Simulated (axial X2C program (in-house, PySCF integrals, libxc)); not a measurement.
# Relativistic diatomic calculation, with input and output: PbCl⁻

PbCl⁻, single determinant with M_S = 1 and |Λ| = 0. Level asked for: BHandHLYP, spin-free X2C-1e, Pb dyall-acv3z, Cl dyall-av3z (cores contracted) (axial X2C program (in-house, PySCF integrals, libxc)).

### Input file
```
{"zs": [82, 17], "q": -1, "bas": ["dyall-acv3z", "dyall-av3z"], "levels": ["PBE0", "HF", "BHandHLYP"], "cc": true, "r0": 2.43, "thr": -1.0, "nmax": 90, "npts": 10, "nst": 2, "ntry": 6}
```

The line is the task of a batch: nuclear charges, charge, bases, the levels to run, a first guess of the distance and further settings. This report covers BHandHLYP without spin-orbit coupling. The log is that of the reference distance 2.655 Å.

Launched within a batch (the task file carries these settings):
```bash
python <driver script> task.json out
```

### Output
```
spin-free X2C-1e  BHandHLYP
basis functions 240  fitting functions 1236  grid points 5083
iter        total energy     max residual
   1     -21347.736200168     1.90e-01
   2     -21347.739564583     4.41e-03
   3     -21347.739642098     1.26e-02
   4     -21347.739714563     7.10e-04
   5     -21347.739716031     2.40e-04
   6     -21347.739716738     1.94e-04
   7     -21347.739716783     2.04e-05
   8     -21347.739716792     2.72e-05
   9     -21347.739716793     2.76e-06
converged
one-electron -29786.14427084  Coulomb 8584.12819189  exact exchange -208.50126367  xc functional -215.06532408  nuclear repulsion 277.84294991
```

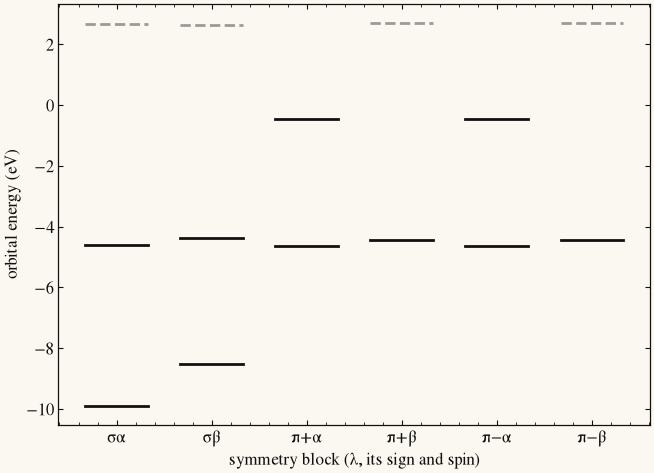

**Figure 1.** Orbital energies near the frontier at 2.65 Å, filled (solid) and empty (dashed); a label such as π−α means λ = −1 and α spin. The highest filled orbital (π+α; 88 % Pb p, 5 % Cl p) lies at −0.46 eV, the lowest empty one (σβ; 80 % Pb p, 17 % Pb s) at 2.64 eV.

### Outcome

- outcome: not converged in a step after the SCF shown
- largest ⟨S²⟩ along the curve: 2.00
- hardware: 1 thread of Intel Xeon (Sapphire Rapids), 64 GiB of memory available, shared host
- wall time: 4.9 s
- peak memory: 0.78 GiB

### What went wrong

The SCF whose log is shown converged, but a later step did not. The run therefore gave no full result.
